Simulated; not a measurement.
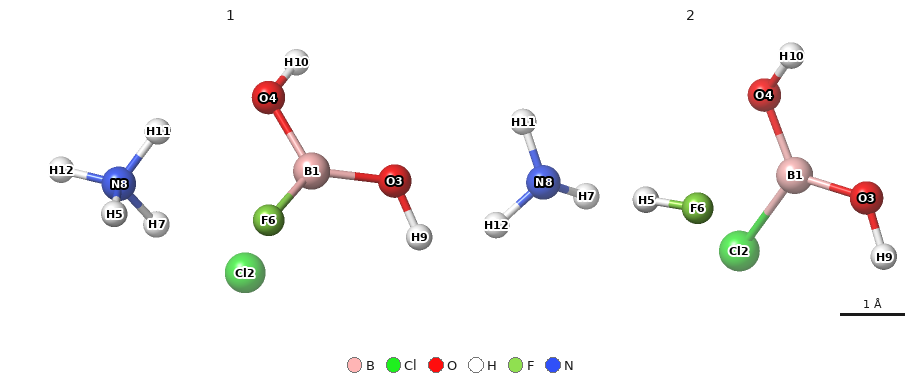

Two geometries of BNH$_{6}$O$_{2}$ClF, drawn at one scale. One is the start of a relaxation, the other its converged end. A ball-and-stick model, seen at a tilt.

Level of theory: RKS B3LYP/6-31G. Settings: no spin polarisation; force threshold 0.03 eV/Å; at most 50 steps.

Q: Which of the two is the end point?

A: Structure 1 is the relaxed one. The run was meant to prepare an end point of a later path (reaction) calculation, from a guessed geometry; whether the relaxed structure still is that end point isn't judged here. The energy falls by 1.570 eV in 27 geometry steps. The largest force component goes from 1.3 to 0.023 eV/Å. H11 moves most after the best rigid fit: 1.55 Å. By element the largest moves are H 1.55 Å, B 0.95 Å, O 0.77 Å, Cl 0.66 Å, F 0.65 Å, N 0.60 Å. Some distances before and after: H5–F6 0.932 → 2.508 Å, B1–F6 2.707 → 1.386 Å, H5–N8 2.300 → 1.021 Å, B1–Cl2 1.854 → 2.871 Å. New bonds form: B1–F6 (2.71 → 1.39 Å), H5–N8 (2.30 → 1.02 Å). Bonds break: B1–Cl2 (1.85 → 2.87 Å), H5–F6 (0.93 → 2.51 Å). Among the angles between lasting bonds that change: H7–N8–H11 113.4° → 102.0°. Among other motions, groups turn about B1–O4 by about 25°, B1–O3 by about 25°. The run took 2.5 min on 1 thread of Arm Neoverse V1 (shared host), peak memory 0.2 GiB.
